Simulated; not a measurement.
System: the polonium ion Po⁷⁵⁺, configuration [He] 2s2 2p5 (high spin). Level of theory: non-relativistic Kohn-Sham, PBE, spin-polarised, spherical densities, point nucleus. Computed with the in-house radial solver.

```
Z 84
configuration [He] 2s2 2p5
relativity non-relativistic
functional pbe,pbe
spin polarised
nucleus point
```

Wanted: the number of electrons inside radius r (solid) and the radial density 4πr²ρ (dashed).

The count levels off at 9 electrons. Half of them lie within 0.0526 bohr, 90 % within 0.0990 bohr and 99 % within 0.146 bohr. The radial density has a minimum at 0.0278 bohr, where the count stands at 2.2; this parts the shells that the density resolves.

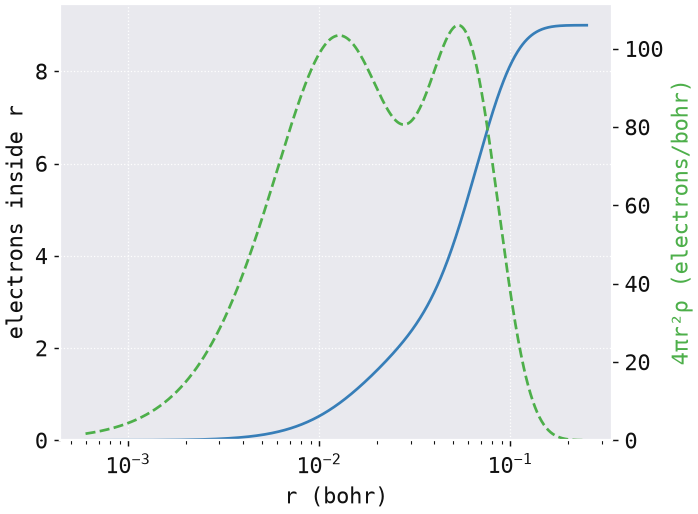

The run behind this needed 0.05 s of wall time on one thread (processor not recorded).
